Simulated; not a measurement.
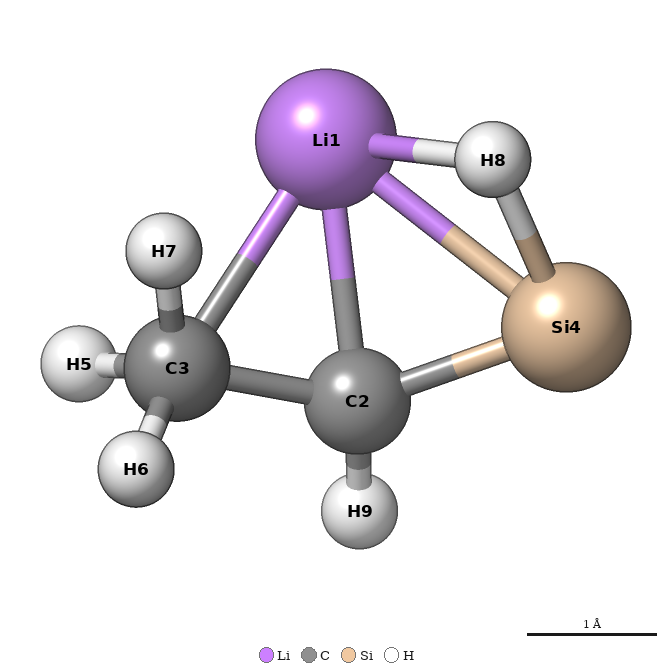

Atoms carry their numbers in the input. The computed structure is the end point of a PBE0-D4/def2-TZVP optimisation. No frequency run is at hand to confirm it as a minimum.

What are the angles Li1–C2–H9, Li1–C3–C2, Li1–C3–H5, Li1–Si4–H8, C2–Li1–C3, C2–Li1–Si4, C2–C3–H7, C2–Si4–H8, C3–Li1–Si4, C3–C2–Si4, C3–C2–H9, Si4–C2–H9?

```
     angle  degrees
 Li1–C2–H9    141.3
 Li1–C3–C2     64.4
 Li1–C3–H5    100.3
Li1–Si4–H8     47.2
 C2–Li1–C3     41.8
C2–Li1–Si4     46.1
  C2–C3–H7    114.4
 C2–Si4–H8     93.0
C3–Li1–Si4     82.9
 C3–C2–Si4    135.3
  C3–C2–H9    110.7
 Si4–C2–H9    113.0
```

Time and hardware: the PBE0-D4/def2-TZVP run behind this (9 atoms in its input) took 30 s of wall time on 2 threads of Arm Neoverse V1. The host was shared with other jobs. The program was a development build.
